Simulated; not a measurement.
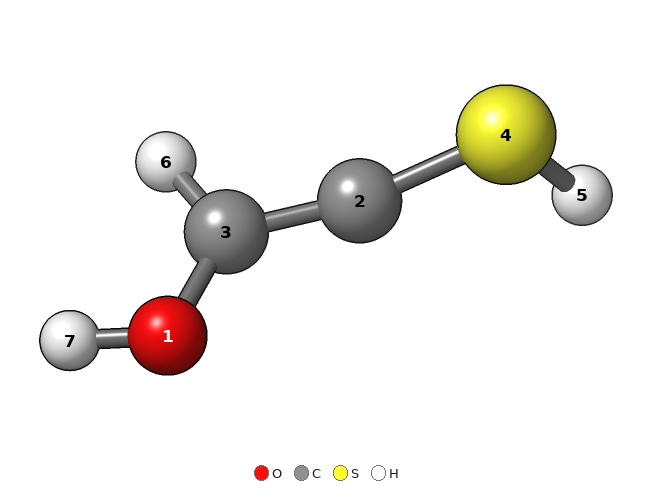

Numbered structure. Charge +1, singlet. The geometry was computed by an optimisation with PBE-D4/def2-SVP. No frequency run is at hand to confirm it as a minimum.

### How are the neighbours of atom 3 arranged?

C3 has 3 neighbours (O1 at 1.32, C2 at 1.34, H6 at 1.11 Å); the arrangement is trigonal planar.

### Describe the coordination of atom 4.

S4 has 2 neighbours (C2 at 1.59, H5 at 1.39 Å); the arrangement is bent.

### How are the neighbours of atom 1 arranged?

O1 has 2 neighbours (C3 at 1.32, H7 at 0.98 Å); the arrangement is bent.

Timing: the run behind this (7 atoms in its input) took 18 s of wall time on 2 threads of Arm Neoverse V2. The host was shared, so the time is rough. The program was a development build.
